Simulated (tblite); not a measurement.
# Polarizability calculation of SiAsH5F (charge +1)

SiAsH5F, charge +1, computed with GFN2-xTB, R-SCC (tblite 0.8.0).

The geometry comes from this level: GFN2-xTB.

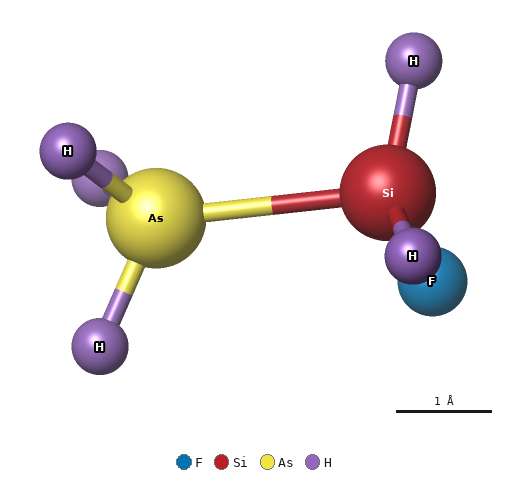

The structure (ball-and-stick view, seen at a tilt).

The input (xtb_job.py):
```python
"""GFN2-xTB finite-field polarizability"""
import json
import numpy as np
from tblite.interface import Calculator
from tblite.library import ffi
from tblite.interface import symbols_to_numbers

symbols = list(map(str, np.loadtxt("start.xyz", skiprows=2, usecols=0, dtype=str, ndmin=1)))
numbers = np.array(symbols_to_numbers(symbols))
positions = np.loadtxt("start.xyz", skiprows=2, usecols=(1, 2, 3), ndmin=2) / 0.529177210903

def dipole(field):
    calc = Calculator("GFN2-xTB", numbers, positions, charge=1, uhf=0)
    calc.set("verbosity", 0)
    calc.set("accuracy", 0.01)
    calc.add("electric-field", ffi.new("double[3]", list(field)))
    return calc.singlepoint()

F = 0.001  # field step, atomic units
res = dipole([0.0, 0.0, 0.0])
alpha = np.array([(dipole(F * v).get('dipole') - dipole(-F * v).get('dipole')) / (2 * F) for v in np.eye(3)])
print(f"E = {res.get('energy'):.8f} Eh")
print("polarizability tensor (bohr^3)")
for row in alpha:
    print("".join(f"{v:12.4f}" for v in row))
w = np.linalg.eigvalsh((alpha + alpha.T) / 2)
print("principal values", np.round(w, 3), " isotropic %.3f" % w.mean())
out = {k: np.asarray(res.get(k)).tolist() for k in ("energy", "gradient", "charges", "dipole", "orbital-energies", "orbital-occupations")}
out.update(symbols=symbols, positions=(positions * 0.529177210903).tolist(), alpha=alpha.tolist())
json.dump(out, open("results.json", "w"))
```

File start.xyz:
```
8

F     -1.814290     1.094210    -0.547530
Si    -0.440830     0.602000    -1.175180
As     0.438750    -0.499050     0.864660
H     -0.699030    -0.485660    -2.104380
H      0.430610     1.748000    -1.381900
H      0.650080     0.304980     2.085650
H      1.762160    -1.153030     0.796510
H     -0.327450    -1.611440     1.462170
```

Run on 1 thread of Intel Xeon @ 2.50GHz (Skylake/Cascade Lake), 189 GiB of memory available, shared host.

Command:
```bash
python xtb_job.py
```

The program's output:
```
E = -10.99222577 Eh
polarizability tensor (bohr^3)
     57.6698     -1.4763      5.2555
     -1.4766     60.9317     -6.7010
      5.2553     -6.7008     70.8474
principal values [55.576 58.06  75.812]  isotropic 63.150
```

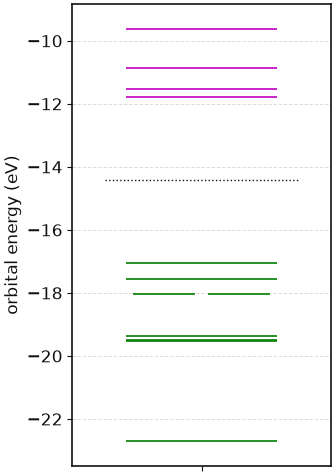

Orbital energies near the frontier; the dotted line parts filled from empty levels, and levels within 0.02 eV of each other stand side by side. Highest filled −17.05 eV, lowest empty −11.79 eV, 5.26 eV apart.

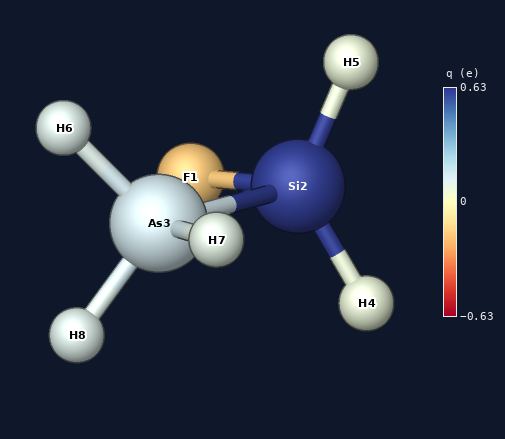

Mulliken charges, as the colour of each atom (ball-and-stick view, seen at a tilt; atoms are numbered from 1 in the order of the input). By element: F −0.17, Si +0.60, As +0.14 and H +0.07 to +0.11 e.

Results in brief:

```tsv
quantity	value
outcome	converged
total energy	−10.992226 hartree
basis functions	27
largest force	0.029 eV/Å
HOMO	−17.05 eV
LUMO	−11.79 eV
peak memory	0.067 GiB
```

The tblite run behind this (8 atoms in its input) took 0.47 s on one thread of Intel Xeon at 2.5 GHz (Skylake/Cascade Lake). The machine was shared with other jobs.
